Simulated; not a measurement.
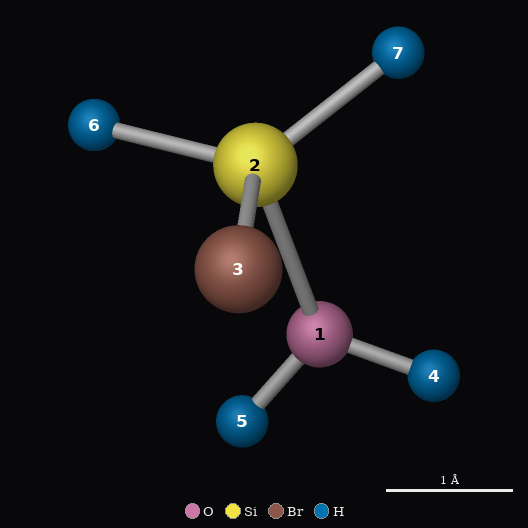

The view is orthographic, and the bar gives the scale. The species has charge +1 and is a spin singlet. Computed geometry: PBE0-D4/def2-TZVP optimisation. No frequency run is at hand to confirm it as a minimum.

Write Cartesian coordinates in Å in the frame of the picture: x to the right, y up, z towards the viewer, origin at the mean of the atomic positions.

```xyz
7
BrH4OSi
O    0.29  -0.68  -0.76
Si  -0.22   0.67   0.36
Br  -0.36  -0.16   2.34
H    1.20  -1.01  -0.78
H   -0.33  -1.38  -1.04
H   -1.51   0.99  -0.26
H    0.92   1.57   0.15
```

Time and hardware: the PBE0-D4/def2-TZVP run behind this (7 atoms in its input) needed 24 s (wall time) on 2 threads of Arm Neoverse V1. The host was shared, so the time is rough. The program was a development build.
